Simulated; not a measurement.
# Mg interstitial in C: how the atoms around it move

A Mg interstitial in C, a crystal with space group Fd3̄m: charge state +1, in a supercell of 129 atoms whose total spin moment was set to 1 μB. The atoms were relaxed with PBEsol.

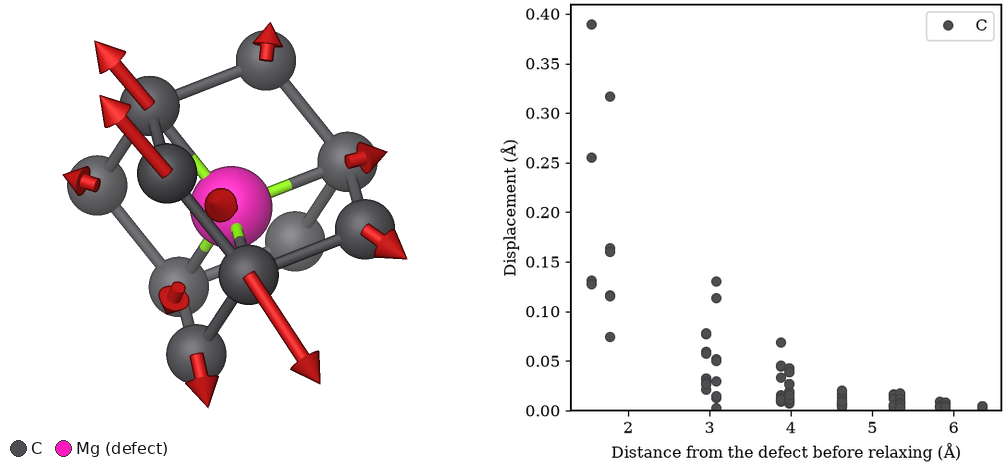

Left: the surroundings of the defect before relaxing, with arrows 4 times as long as the displacements. Right: how far each other atom moves.

The nearest neighbours of the Mg atom are four C. Their distance from it grows from 1.54 to 1.75 Å on average. They don't all do so alike: afterwards they lie between 1.71 and 1.78 Å away. One C from farther out comes as near as that, 1.84 Å away. Mg itself leaves the site's centre by 0.18 Å. The largest displacement of another atom is 0.39 Å; beyond 5.0 Å, half the shortest distance between a defect and its periodic image, no atom moves by more than 0.02 Å.

The run (relaxation of atoms, PBEsol, spin-polarised, MgC128, 129 atoms, charge +1, k-mesh 1×1×1, cutoff 420 eV) took 6.2 min on 4 threads of Arm Neoverse V2, shared host.
